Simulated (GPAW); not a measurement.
## 1T-GeSe2 monolayer: dipole along the normal against field, fitted and tested on a withheld row

System: 1T-GeSe2 monolayer, 2 Se and 1 Ge in the cell. Cell as run: a = 3.624, b = 3.624, c = 21.035 Å, angles 90.0, 90.0, 120.0°, 3 atoms. From the study “1T-GeSe2 monolayer in an electric field”.

Method: GPAW, PAW setups; layer in a repeated cell with vacuum, relaxation of atoms and in-plane cell; induced dipole against applied field (GPAW 26.7.0). Settings shared by all rows: cutoff 400 eV. The layer's cell and atoms come from the relaxation; spin-orbit coupling and temperature are left out.

Computed values, one withheld:

| field (V/Å) | dipole along the normal (e·Å) |
| --- | --- |
| -0.2 | -0.0663 |
| -0.1 | -0.0331 |
| -0.05 | -0.0166 |
| 0 | 0.0008 |
| 0.05 | ? |
| 0.1 | 0.0331 |
| 0.2 | 0.0663 |
| 0.3 | 0.0995 |

**Question.** Fit the rows given and predict the dipole along the normal at field = 0.05 V/Å.

**Law.** In a weak field the induced dipole is proportional to the field, so the points should lie on a straight line whose intercept is the permanent dipole. In symbols, p = c0 + c1 F, with dipole along the normal in e·Å.

**Fit.** Least squares on 7 rows: the means are 0.0357143 for F and 0.0119571 for the value; the sums about the means are Sxx = 0.183571 and Sxy = 0.0608307. So c1 = Sxy/Sxx = 0.331374 and c0 = 0.0119571 − c1 × 0.0357143 = 1.2237e-4.

| field (V/Å) | computed | fit | computed − fit |
| --- | --- | --- | --- |
| -0.2 | -0.0663 | -0.06615 | -0.00015 |
| -0.1 | -0.0331 | -0.03302 | -0.00008 |
| -0.05 | -0.0166 | -0.01645 | -0.00015 |
| 0 | 0.0008 | 0.00012 | 0.00068 |
| 0.1 | 0.0331 | 0.03326 | -0.00016 |
| 0.2 | 0.0663 | 0.06640 | -0.00010 |
| 0.3 | 0.0995 | 0.09953 | -0.00003 |

The slope, 0.331 e Å²/V, is the response of the cell; times 14.40 eV Å it is a polarisability volume α of 4.77 Å³. Over the cell's area of 11.38 Å², 4πα/A = 5.27 Å, which in a slab model is d (1 − 1/ε).

**Prediction.** At field = 0.05 V/Å the law predicts 0.01669 e·Å. The computed value is 0.0166 e·Å, 0.00009 below the prediction. The row lies between fitted rows, so this is an interpolation. The miss is smaller than the rms residual of the fit, 0.00028.

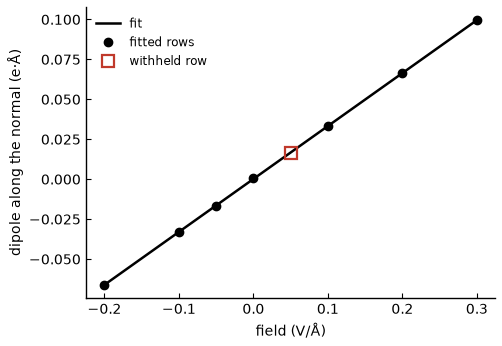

The rows, the fitted law and the withheld row.

Measured cost of this study's runs, whether or not they are used above (GPAW, whole script, PBE, GeSe2, 3 atoms, k-mesh 12×12, cutoff 400 eV): 8 runs, 18 to 75 s each, on 1 thread of Intel Xeon Platinum 8488C (Sapphire Rapids), shared host.

[Hosts, paths, dates, database ids (printed as entryN), source tags and the programs' standing remarks are cut or masked in the printed files.]
